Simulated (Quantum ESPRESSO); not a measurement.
# Dipole at the next field: 1T-HgF2, 1 layer

Method. Quantum ESPRESSO 7.5, PBE, GBRV ultrasoft; sawtooth field along the normal with dipole correction, ions clamped, threshold 1e-9 Ry; cell area 11.779 Å².

```tsv
field (V/Å)	dipole (e Å a cell)
0	0.00000
0.1	0.01620
0.2	0.03242
```

**Question.** What is the dipole at 0.4 V/Å, and what electrostatic thickness 4πα/A follows from the rows?

**Worked estimate.** The slope is (0.03242 − (0.00000))/0.2 = 0.1621 e Å²/V, so 4πα/A = 180.95 × 0.1621/11.779 = 2.49 Å. Linear response gives p = 0.00000 + 0.1621 × (0.4) = 0.06484 e Å; a parabola through the three rows gives 0.06492.

What the calculation gave: p = 0.06483 e Å. The line misses by 0.0 % of the induced dipole and the parabola by 0.1 %. The response is linear over this range.

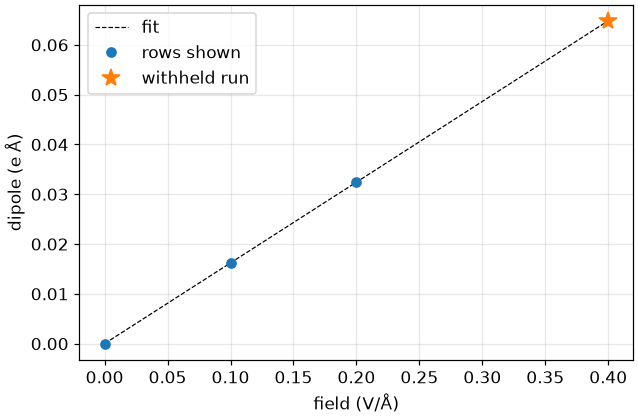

The rows shown, the fit and the withheld run.

Caveats: Electrons alone respond; local and semilocal functionals tend to overscreen.

Measured cost of this study's runs, whether or not they are used above (Quantum ESPRESSO's pw.x, SCF, PBE, HgF2, 3 atoms, k-mesh 12×12×1, cutoff 40 Ry): 4 runs, 34 to 43 s each, on 4 MPI ranks of Arm Neoverse V1, shared host.

[Logs are printed without paths, hosts, clocks, repeated set-up lines and the standing remarks that a program may print on its own settings, such as how far it seeks lower states.]
